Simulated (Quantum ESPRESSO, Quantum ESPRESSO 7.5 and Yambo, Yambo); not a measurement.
# SnSe2 (1T monolayer): one start, several treatments of the self-energy

How much does the gap of SnSe2 (1T monolayer) depend on the approximation to the self-energy?

Program: Quantum ESPRESSO 7.5 and Yambo 5.3.0. Level of theory: PBE and many-body steps on it, plane waves. Results are calculated unless marked as measured.

## (1) Set-up

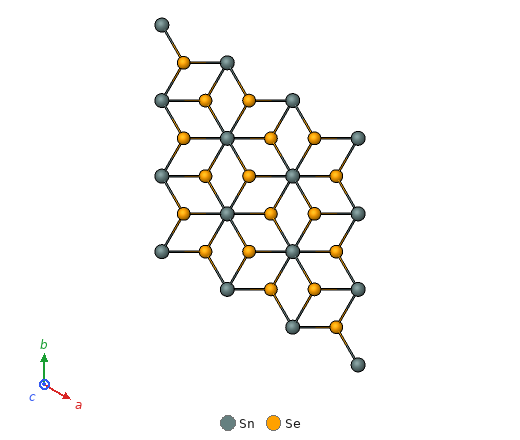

The starting structure, seen from above (tin teal, selenium orange). 3×3×1 cells are drawn. Some periodic images of atoms are drawn too.

The cell holds 3 atoms: 1 Sn and 2 Se. Its edges and angles: a = 3.872 Å, b = 3.872 Å, c = 15.000 Å, α = 90.0°, β = 90.0°, γ = 120.0°. Vacuum lies along c.

The structure was relaxed with PBE. The runs that relaxed it are not among those shown.

## (2) Empty states on the mesh, 6×6×1 mesh, 293 bands

This step: Quantum ESPRESSO 7.5; DFT, PBE, plane waves, norm-conserving pseudopotentials.

The sums over transitions need many empty states on a uniform mesh; this step solves for them.

Contents of pw.in:

```
&control
  calculation = 'nscf'
  prefix = 'x'
  outdir = 'o'
  pseudo_dir = 'pseudo'
/
&system
  ibrav = 0
  nat = 3
  ntyp = 2
  ecutwfc = 104.0
  nbnd = 293
  force_symmorphic = .true.
/
&electrons
  conv_thr = 1e-9
  electron_maxstep = 80
  diago_full_acc = .true.
  diago_thr_init = 5e-6
/
ATOMIC_SPECIES
  Sn 118.71 Sn.upf
  Se 78.971 Se.upf
CELL_PARAMETERS angstrom
  3.8716529879 0.0000000000 0.0000000000
  -1.9358264940 3.3529498421 0.0000000000
  0.0000000000 0.0000000000 15.0000000000
ATOMIC_POSITIONS crystal
  Sn 0.0000000000 0.0000000000 0.5000000000
  Se 0.3333333333 0.6666666667 0.6064274056
  Se 0.6666666667 0.3333333333 0.3935725944
K_POINTS automatic
  6 6 1 0 0 0
```

The run is started by

```console
$ OMP_NUM_THREADS=1 mpirun -n 8 pw.x -nk 4 -in pw.in > pw.out
```

Log:

```text
Program PWSCF v.7.5 starts

     This program is part of the open-source Quantum ESPRESSO suite
     for quantum simulation of materials; please cite
         "P. Giannozzi et al., J. Phys.:Condens. Matter 21 395502 (2009);
         "P. Giannozzi et al., J. Phys.:Condens. Matter 29 465901 (2017);
         "P. Giannozzi et al., J. Chem. Phys. 152 154105 (2020);
     in publications or presentations arising from this work. More details at

     Atomic positions and unit cell read from directory:
     o/x.save/

     Message from routine setup:
[...]
20.6411  20.8254  21.0720  21.2286  21.7079  21.8791  22.4358  22.5283
     [... 25 further rows ...]
    67.7466  67.9631  68.4032  68.4513  68.5768  68.8809  68.9421  69.1727
    69.1979  69.5639  69.6556  69.7006  69.8841

          k = 0.0000-0.5774 0.0000 ( 23536 PWs)   bands (ev):

     [... further k-points ...]

     highest occupied, lowest unoccupied level (ev):     0.1392    0.9303

     XML data file, pseudopotentials, collected wavefunctions

=------------------------------------------------------------------------------=
   JOB DONE.
=------------------------------------------------------------------------------=
```

The job ended after 1.7 min (8 MPI ranks of Arm Neoverse V1, shared host; peak memory 2.8 GiB).

This step gave:

```
gap                                                           : 0.7911 eV
k of the valence top                                          : 0, 0.1667, 0
k of the conduction bottom                                    : 0, -0.5, 0
least direct gap                                              : 1.097 eV
k points computed                                             : 7
lowest point of the top converged band, above the valence top : 67.5063 eV
```

On this mesh the gap is 0.791 eV.

The density comes from a self-consistent run that is not shown.

## (3) Conversion and set-up

This step: Yambo 5.3.0; conversion and set-up on PBE, plane waves, norm-conserving pseudopotentials.

The states are converted to the many-body program's format and the q mesh is built.

The run is started by

```console
$ (cd o/x.save; p2y > p2y.log; mv SAVE ../..); yambo > setup.log
```

Log:

```text
 Yambo, version 5.3.0

 [02] CORE Variables Setup
 =========================

  [02.01] Unit cells
  ==================

  Cell kind             :  HCP
  Atoms in the cell     :  Sn  Se
  number of Sn atoms    :  1
  number of Se atoms    :  2

  List of atomic masses
  Mass of Sn    :  118.7100
  Mass of Se    :  78.97100

  List of atomic coordinates    : [cc]
  Sn1       :   0.00000   0.00000  14.17295  order 1
  Se1       : -0.42881E-09   4.2241       17.190      order 2
  Se2       :   3.65818   2.11205  11.15617  order 3

[...]
BZ  Q-points                                      :   36

 K/Q-points units:
 rlu = crystal or reduced units; cc = cartesian coordinates; iku = interal k-units

 Q [1]          [rlu]:  0.000000  0.000000  0.000000
 Q [2]          [rlu]:  0.17396E-16  0.16667       0.0000
 Q [3]          [rlu]:  0.34792E-16  0.33333       0.0000
 Q [4]          [rlu]: -0.52188E-16 -0.50000       0.0000
 Q [5]          [rlu]:  0.166667  0.166667  0.000000
 Q [6]          [rlu]:  0.166667  0.333333  0.000000
 Q [7]          [rlu]:  0.333333  0.333333  0.000000

  [03.01] X indexes
  =================

   [03.01.01] Sigma indexes
   ========================

 [06] Game Over & Game summary
```

## (4) G0W0, Godby-Needs plasmon pole

Now the one-shot GW correction: screening in the RPA, then the self-energy of the levels asked for.

This step: G0W0 on PBE, plane waves, norm-conserving pseudopotentials.

Contents of gw2.in:

```
HF_and_locXC
gw0
dyson
ppa
em1d
rim_cut
rim_w
RandQpts= 3000000
RandGvec= 100 RL
CUTGeo= "slab z"
RandGvecW= 9 RL
EXXRLvcs= 104 Ry
VXCRLvcs= 416 Ry
Chimod= "HARTREE"
% BndsRnXp
 1 | 155 |
%
NGsBlkXp= 8 Ry
% LongDrXp
 1 | 1 | 0 |
%
% GbndRnge
 1 | 155 |
%
DysSolver= "n"
ExtendOut
PPAPntXp= 27.21138 eV
% QPkrange
 2 | 2 | 34 | 37 |
 4 | 4 | 34 | 37 |
 1 | 1 | 34 | 37 |
%
```

The run is started by

```console
$ OMP_NUM_THREADS=1 mpirun -n 8 yambo -F gw2.in -J gw2 -C gw2 > gw2.log
```

Log:

```text
 Yambo, version 5.3.0

 [02] CORE Variables Setup
 =========================

  [... cell, symmetries and grids as in the set-up ...]

  [02.05] Energies & Occupations
  ==============================

  [X] === General ===
  [X] Electronic Temperature                        :  0.000000  0.000000 [eV K]
  [X] Bosonic    Temperature                        :  0.000000  0.000000 [eV K]
  [X] Finite Temperature mode                       : no
  [X] El. density                                   :  0.35949E+24 [cm-3]
  [X] Fermi Level                                   :  0.139163 [eV]

  [X] === Gaps and Widths ===
  [X] Conduction Band Min                           :  0.791107 [eV]
  [X] Valence Band Max                              :  0.000000 [eV]
  [X] Filled Bands                                  :   35
  [X] Empty Bands                                   :   36  293
  [X] Direct Gap                                    :  1.097116 [eV]
  [X] Direct Gap localized at k                     :   4
  [X] Indirect Gap                                  :  0.791107 [eV]
  [X] Indirect Gap between kpts                     :   2   4
  [X] Last valence band width                       :  0.770971 [eV]
  [X] 1st conduction band width                     :  1.364754 [eV]

 [03] Transferred momenta grid and indexing
 ==========================================

 IBZ Q-points                                      :   7
 BZ  Q-points                                      :   36

 K/Q-points units:
 rlu = crystal or reduced units; cc = cartesian coordinates; iku = interal k-units

 Q [1]          [rlu]:  0.000000  0.000000  0.000000
 Q [2]          [rlu]:  0.17396E-16  0.16667       0.0000
 Q [3]          [rlu]:  0.34792E-16  0.33333       0.0000
 Q [4]          [rlu]: -0.52188E-16 -0.50000       0.0000
 Q [5]          [rlu]:  0.166667  0.166667  0.000000
 Q [6]          [rlu]:  0.166667  0.333333  0.000000
 Q [7]          [rlu]:  0.333333  0.333333  0.000000

 [04] Coloumb potential Random Integration (RIM)
 ===============================================

 Performing RIM of v_slab

  [04.01] RIM initialization
  ==========================

  * Diagonal components only detected *

  8 x (sBL volume)        :  0.041948 [a.u.]
  sBZ random points       :  3000000
  Points outside the sBZ  :  24000829
  RL volume               :  0.188768 [a.u.]
  Integrated volume       :  0.188761 [a.u.]

  [04.02] RIM integrals
  =====================

  Gamma point sphere radius             :  0.038807 [a.u.]
  Points outside the sphere             :  2398884
  [Int_sBZ(q=0) 1/q^2]*(Vol_sBZ)^(-1/3) =:  7.486872
                                 should be <:  7.795600

  Summary of Coulomb integrals for non-metallic bands |Q|[au] RIM/Bare

  Q [1] 0.100000E-4 0.960397 * Q [2] 0.165273 0.997268
  Q [5] 0.286262 1.024371 * Q [3] 0.330547 1.023483
  Q [6] 0.437272 1.017607 * Q [4] 0.495820 1.014588
  Q [7] 0.572523 1.011286
  Non-periodic chartesian directions : none
  Optical renormalization            :  28.34589 [au]
  Polarizability dimension           : length

 [05] Coloumb potential CutOffslab
 =================================

 Cut directionsZ
 Slab Cutoff:Z
 Symmetry test passed : yes

 [06] Dipoles
 ============

  [06.01] Setup: observables and procedures
  =========================================

  [WARNING] [x,Vnl] slows the Dipoles computation. To neglect it rename the ns.kb_pp file

 [07] Dynamic Dielectric Matrix (PPA)
 ====================================

 [SLK-Inversion]  Pools        :  2
 [SLK-Inversion]  BLACS grid   :  2  2

 [WR./gw2//ndb.pp]---------------------------------------------------------------
  Brillouin Zone Q/K grids (IBZ/BZ)                :    7   36    7   36
  RL vectors                                       :  27469 [WF]
  Coulomb cutoff potential                         : slab z
  Electronic Temperature                           :  0.000000 [K]
  Bosonic    Temperature                           :  0.000000 [K]
[...]
Field direction                                  :  0.707107E-5  0.707107E-5   0.00000
  BZ energy Double Grid                            : no
  BZ energy DbGd points                            : 0
  BZ Q point size factor                           : -1.000000
  X Optical Averaged directions                    : none

 [08] Local Exchange-Correlation + Non-Local Fock
 ================================================

 [VXC] Plane waves :  188291
 [EXS] Plane waves :  23571

 QP @ state[ 1 ] K range:  1  2
 QP @ state[ 1 ] b range:   34   37
 QP @ state[ 2 ] K range:   4   4
 QP @ state[ 2 ] b range:   34   37

 [xc] Functional : Perdew, Burke & Ernzerhof(X)+Perdew, Burke & Ernzerhof(C)
 [xc] LIBXC used to calculate xc functional
  PP Number of Atomic Species                      :  2
  NLCC RL compoments                               :  188291
  PP Number of Atomic Species                      :  2
  NLCC RL compoments                               :  188291

 [xc] E_xc :  -68.29995 [Ha]
      E_xc :  -136.5999 [Ry]

  Local XC kind (lXC) : Perdew, Burke & Ernzerhof(X)+Perdew, Burke & Ernzerhof(C)
  Non-Local XC kind (nlXC) : Hartree-Fock

  Corrections @ K [1] :  [eV]
 <34|nlXC|34> = -16.39700  0.96562E-18 <34|lXC|34> = -14.46546 -0.18882E-15
 <35|nlXC|35> = -16.39696  0.21590E-17 <35|lXC|35> = -14.46546  0.37763E-15
 <36|nlXC|36> = -10.19821 -0.70612E-17 <36|lXC|36> = -13.19942  0.000000
 <37|nlXC|37> = -7.446102 -0.16157E-17 <37|lXC|37> = -11.35150 -0.18882E-15

  Corrections @ K [2] :  [eV]
 <34|nlXC|34> = -15.67038  0.55540E-17 <34|lXC|34> = -12.98747 -0.18882E-15
 <35|nlXC|35> = -16.41662  0.30730E-17 <35|lXC|35> = -14.45975 -0.15420E-15
[...]
Corrections @ K [4] :  [eV]
[...]
<35|nlXC|35> = -16.32630 -0.39975E-17 <35|lXC|35> = -14.16694  0.94408E-16
 <36|nlXC|36> = -9.766633  0.12058E-18 <36|lXC|36> = -12.75429  0.000000
 <37|nlXC|37> = -7.062819  0.16650E-17 <37|lXC|37> = -11.14487  0.17702E-16

 [09] Dyson equation: Newton solver
 ==================================

  [09.01] RIM-W interpolation
  ===========================

  [WARNING] RIM-W works only for 2D semiconductors with slab cutoff
  Found compatible q grid: 2D
  q_min[ 1 ]:  0.16667      0.15140E-11   0.0000     [rlu]
   0.166667  0.083333  0.000000 [iku]
  q_min[ 2 ]:  0.17396E-16  0.16667       0.0000     [rlu]
   0.17396E-16  0.16667       0.0000     [iku]
  G-vectors :   9
  G-vectors loaded:   63
  Number of interpolated frequencies:  2

  Evaluating coefficients q = 0
  Evaluating coefficients q = 0

  [09.02] RIM-W integrals
  =======================

  8 x (sBL volume)        :  0.041948 [a.u.]
  sBZ random points       :  3000000
  Points outside the sBZ  :  24000829
  RL volume               :  0.188768 [a.u.]
  Integrated volume       :  0.188761 [a.u.]

  [09.03] RIM integrals
  =====================

  Comparison between head Wc = W - v averages: < Wc > [au] RIM-W/RIM

   < -Wc [Q = 1] > 0.333869E-1 0.416993E-4 * < -Wc [Q = 2] > 0.005523 0.005357
   < -Wc [Q = 3] > 0.001069 0.001050 * < -Wc [Q = 4] > 0.370316E-3 0.366254E-3
   < -Wc [Q = 5] > 0.001544 0.001514 * < -Wc [Q = 6] > 0.526267E-3 0.521200E-3
   < -Wc [Q = 7] > 0.255970E-3 0.254688E-3

  Comparison between head Wc = W - v averages: < Wc > [au] RIM-W/RIM

   < -Wc [G = 1,G`=0] > 0.333869E-1 0.416993E-4 * < -Wc [G = 2,G`=0] >-0.001767 0.000000
   < -Wc [G = 3,G`=0] >-0.001767 0.000000 * < -Wc [G = 4,G`=0] >-0.263670E-4  0.00000
   < -Wc [G = 5,G`=0] >-0.263852E-4  0.00000 * < -Wc [G = 6,G`=0] > 0.149774E-3  0.00000
   < -Wc [G = 7,G`=0] > 0.149796E-3  0.00000 * < -Wc [G = 8,G`=0] >-0.222657E-4  0.00000
   < -Wc [G = 9,G`=0] >-0.222673E-4  0.00000

 [10] G0W0 (W PPA)
 =================

 [  GW  ] Bands range     :    1  155
 [GW/PPA] G damping       :  0.100000 [eV]

 QP @ state[ 1 ] K range:  1  2
 QP @ state[ 1 ] b range:   34   37
 QP @ state[ 2 ] K range:   4   4
 QP @ state[ 2 ] b range:   34   37

  Sc/G bands                                       :    1  155
  Sc/G damping                                     :  0.100000 ev
  Sc bands terminator                              : no
  Sx RL components                                 :  23571

  QP @ state[ 1 ] K range                          :  1  2
  QP @ state[ 1 ] b range                          :   34   37
  QP @ state[ 2 ] K range                          :   4   4
  QP @ state[ 2 ] b range                          :   34   37
  GF energies kind                                 : Perdew, Burke & Ernzerhof(X)+Perdew, Burke & Ernzerhof(C)
  GF WF`s kind                                     : Perdew, Burke & Ernzerhof(X)+Perdew, Burke & Ernzerhof(C)
  Xs energies kind                                 : Perdew, Burke & Ernzerhof(X)+Perdew, Burke & Ernzerhof(C)
  Xs WF`s kind                                     : Perdew, Burke & Ernzerhof(X)+Perdew, Burke & Ernzerhof(C)

 [14] Game Over & Game summary
```

This step gave:

```yaml
g0w0_gap_on_the_points_computed: 1.859 eV
starting_gap_on_the_mesh: 0.7911 eV
k_of_the_valence_top: 0, 0.1667, 0
k_of_the_conduction_bottom: 0, -0.5, 0
least_direct_g0w0_gap_on_the_computed_points: 2.225 eV
z_at_the_valence_top: 0.7470
z_at_the_conduction_bottom: 0.7633
```

The gap on the mesh goes from 0.79 eV to 1.86 eV, a correction of +1.07 eV.

(Part 1 of 2 ends here.)

[Paths, hosts, dates, memory and timing lines, banners, echoed tables and standing remarks are left out of the program output.]

[Logs are printed without paths, hosts, clocks, repeated set-up lines and the standing remarks that a program may print on its own settings, such as how far it seeks lower states.]

[Runs of the session that timed out or met a known fault of the program may be left out.]

[Hosts, paths, dates, database ids (printed as entryN), source tags and the programs' standing remarks are cut or masked in the printed files.]
